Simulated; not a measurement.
# Single-point calculation of Ga$_{3}$SbP$_{2}$

- system: Ga$_{3}$SbP$_{2}$ (6 atoms in the cell)
- method: DFT, r2SCAN, plane waves, PAW

The structure was built on a prototype by a generator; it need not be a known phase. The run did not end well. The geometry comes from this level: r2SCAN.

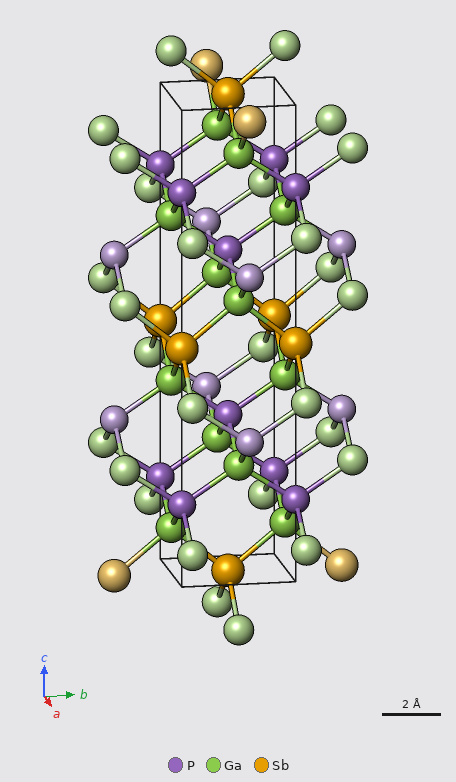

Fig. 1: The input geometry (ball-and-stick view of the cell 2 times as large as that of the calculation, set on its symmetry axes, seen slightly off an axis; neighbours outside the cell are drawn fainter). Near neighbours in the crystal (not all of them lie inside the picture): P has 4 Ga at 2.40 Å; Ga has 4 P at 2.40 Å; Ga has 2 P at 2.40 Å and 2 Sb at 2.58 Å; Sb has 4 Ga at 2.58 Å.

The input
```yaml
crystal:
  lattice:
    - [-2.006601888, 2.006601888, 8.5247165475]
    - [2.006601888, -2.006601888, 8.5247165475]
    - [2.006601888, 2.006601888, -8.5247165475]
  atoms:
    - { symbol: P, position: [0.1727261355, 0.1727261355, 0.0] }
    - { symbol: Ga, position: [0.75, 0.25, 0.5] }
    - { symbol: P, position: [0.8272738645, 0.8272738645, 0.0] }
    - { symbol: Ga, position: [0.4044608837, 0.9044608837, 0.5] }
    - { symbol: Sb, position: [0.5, 0.5, 0.0] }
    - { symbol: Ga, position: [0.0955391163, 0.5955391163, 0.5] }
kpoints:
  mp_grid: { grid: [8, 8, 8] }
hamiltonian:
  xc: r2scan
scf:
  occupations: { method: fixed }
dielectric: {}
```

Machine: 4 threads of Arm Neoverse V1, 24 GiB of memory available, shared host.

Launched with:
```bash
dft run input.yaml --threads 4 --pin off --max-ram 6451MiB --backend cpu --events-out ev --progress --plain --runs-dir out
```

The program's output
```
Engine: dft, aarch64-unknown-linux-gnu
Pseudopotentials: kind: paw
Pseudopotential: P, paw, valence charge 5, recommended cutoff 500 eV (meta_gga), P.paw
Pseudopotential: Ga, paw, valence charge 13, recommended cutoff 500 eV (meta_gga), Ga.paw
Pseudopotential: Sb, paw, valence charge 15, recommended cutoff 500 eV (meta_gga), Sb.paw
Functional definition: r2SCAN
  parameter k0 = 0.174
  parameter k1 = 0.065
  parameter a1 = 4.9479
  exchange = r2scan_x(k0 = k0, k1 = k1, a1 = a1)
  correlation = r2scan_c
Crystal: 6 atoms, lattice volume = 137.297 Å³
Basis set: ecut = 500 eV, 3535 PW (Γ), exchange–correlation on 288×288×288 points (64 copies of the dense FFT grid, shifted against one another)
Bands: 39, of which v1, the nominal top of the filled ones, is band 32 counted from 1 (31 counted from 0)
Symmetry: 8 space group operations
k-points: 150 of 512 (irreducible under 2 space group operations, time reversal used)
Non-local potential: P, projectors of the file, l = 0: 2, l = 1: 2, l = 2: 2
Non-local potential: Ga, projectors of the file, l = 0: 2, l = 1: 2, l = 2: 3, l = 3: 1
Non-local potential: Sb, projectors of the file, l = 0: 2, l = 1: 2, l = 2: 2, l = 3: 2
PAW form: soft (Blöchl's): semilocal exchange-correlation on the pseudo side does not see the compensation charge
PAW frozen core: P, regenerated for the run's functional (the file was generated under x = pbe(κ = 0.804, μ = 0.2195149727645171), c = pbe(β = 0.06672455060314922))
PAW frozen core: Ga, regenerated for the run's functional (the file was generated under x = pbe(κ = 0.804, μ = 0.2195149727645171), c = pbe(β = 0.06672455060314922))
PAW frozen core: Sb, regenerated for the run's functional (the file was generated under x = pbe(κ = 0.804, μ = 0.2195149727645171), c = pbe(β = 0.06672455060314922))
PAW one-centre angular grid: P, 302 points (default); XC on 160 Gauss nodes
PAW one-centre angular grid: Ga, 590 points (default); XC on 160 Gauss nodes
PAW one-centre angular grid: Sb, 590 points (default); XC on 160 Gauss nodes
Initial density: superposition of atomic densities (neutral atoms: chi_scale 0, normalization atom), corrected by the library's trained network
Initial wavefunctions: pseudopotential atomic-orbital guess
Functional: x = r2scan, c = r2scan; τ floored in thin density (d = 2e-4 eV/Å³)
SCF iter   1: F=—  HF=-19390.414973 eV  |F-HF|=—  |Δ(HF+E_count)|=         —  Δρ=8.69e-3  dr2=7.21e-2  dr2_τ=1.61e-2  ethr=1.77e-3  ⟨swp⟩=5.1  Hψ=20585  notcnv=0  defer=647
preconditioner: auto → Resta (q_TF=auto, 2.402 Å⁻¹)  ε∞=3.5  [insulator: Δε(μ)=0.834 eV  Ē_g=14.660 eV  n_scr=34 (ndim 8)  ℏωp=23.3 eV  f_vac=0.028  ε∞_Penn≈3.5]
SCF iter   2: F=—  HF=-19390.434123 eV  |F-HF|=—  |Δ(HF+E_count)|=   1.91e-2  Δρ=2.19e-3  dr2=4.57e-3  dr2_τ=3.01e-4  ethr=1.13e-4  ⟨swp⟩=2.7  Hψ=11594  notcnv=0  defer=748
SCF iter   3: F=—  HF=-19390.432691 eV  |F-HF|=—  |Δ(HF+E_count)|=   1.43e-3  Δρ=1.90e-3  dr2=2.25e-3  dr2_τ=3.59e-5  ethr=7.14e-6  ⟨swp⟩=2.5  Hψ=10004  notcnv=0  defer=750
SCF iter   4: F=—  HF=-19390.432910 eV  |F-HF|=—  |Δ(HF+E_count)|=   2.20e-4  Δρ=5.14e-4  dr2=2.75e-4  dr2_τ=2.91e-6  ethr=3.52e-6  ⟨swp⟩=2.7  Hψ=7381  notcnv=0  defer=750
SCF iter   5: F=—  HF=-19390.432934 eV  |F-HF|=—  |Δ(HF+E_count)|=   2.42e-5  Δρ=9.65e-5  dr2=1.14e-5  dr2_τ=3.18e-7  ethr=4.29e-7  ⟨swp⟩=2.0  Hψ=6918  notcnv=0  defer=748
SCF iter   6: F=—  HF=-19390.432944 eV  |F-HF|=—  |Δ(HF+E_count)|=   9.72e-6  Δρ=2.35e-5  dr2=1.02e-6  dr2_τ=2.10e-8  ethr=1.79e-8  ⟨swp⟩=2.0  Hψ=7361  notcnv=0  defer=727
SCF iter   7: F=—  HF=-19390.432950 eV  |F-HF|=—  |Δ(HF+E_count)|=   5.84e-6  Δρ=5.41e-6  dr2=3.90e-8  dr2_τ=9.37e-10  ethr=1.59e-9  ⟨swp⟩=2.0  Hψ=9654  notcnv=0  defer=719
SCF iter   8: F=—  HF=-19390.432950 eV  |F-HF|=—  |Δ(HF+E_count)|=   1.97e-8  Δρ=2.89e-6  dr2=1.09e-8  dr2_τ=2.30e-10  ethr=6.09e-11  ⟨swp⟩=2.0  Hψ=9611  notcnv=0  defer=719
SCF iter   9: F=—  HF=-19390.432950 eV  |F-HF|=—  |Δ(HF+E_count)|=   9.60e-9  Δρ=8.44e-7  dr2=7.90e-10  dr2_τ=3.46e-11  ethr=1.70e-11  ⟨swp⟩=2.0  Hψ=9610  notcnv=0  defer=719
SCF iter  10: F=-19390.432950 eV  HF=-19390.432950 eV  |F-HF|=4.00e-11  |Δ(HF+E_count)|=  4.04e-10  Δρ=1.70e-7  dr2=4.23e-11  dr2_τ=8.56e-13  ethr=1.00e-12  ⟨swp⟩=11.6  Hψ=27460  notcnv=0
SCF 1 converged in 10 iterations: F = -19390.432950 eV  dr2 = 4.23e-11
  greatest PAW one-centre occupation: 0.994 electrons in one spin orbital (limit 2), on the Ga atom at site 3 (counted from 0), in its partial waves of l = 2
```

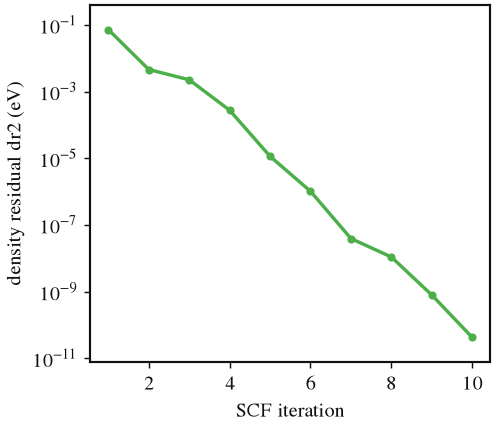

Fig. 2: Convergence of the self-consistent field: density residual dr2 against the SCF iteration. The run ended after 10 iterations.

```
NSCF: frozen V_eff on 2 k-points
DFPT response loops at Γ: preconditioner auto → Resta (q_TF=auto, 2.402 Å⁻¹)  ε∞=8.5 (no band partly filled); β = 1.00, the filter's whole step (`scf.mixing.beta` (0.50) is not read by the response loops at its default; to damp them type it under 1.00, their step now; it binds the ground state too); Broyden in place of MSR1
```

What the run reported

| quantity | value |
| --- | --- |
| outcome | stopped at the time limit |
| space group (tolerance 0.01 Å) | I-4m2 (119) |
| wall time | 4.6 min (CPU time 18 min) |
| peak memory | 5.9 GiB |

Diagnosis

The run was cut off by its time limit, so the output is incomplete.
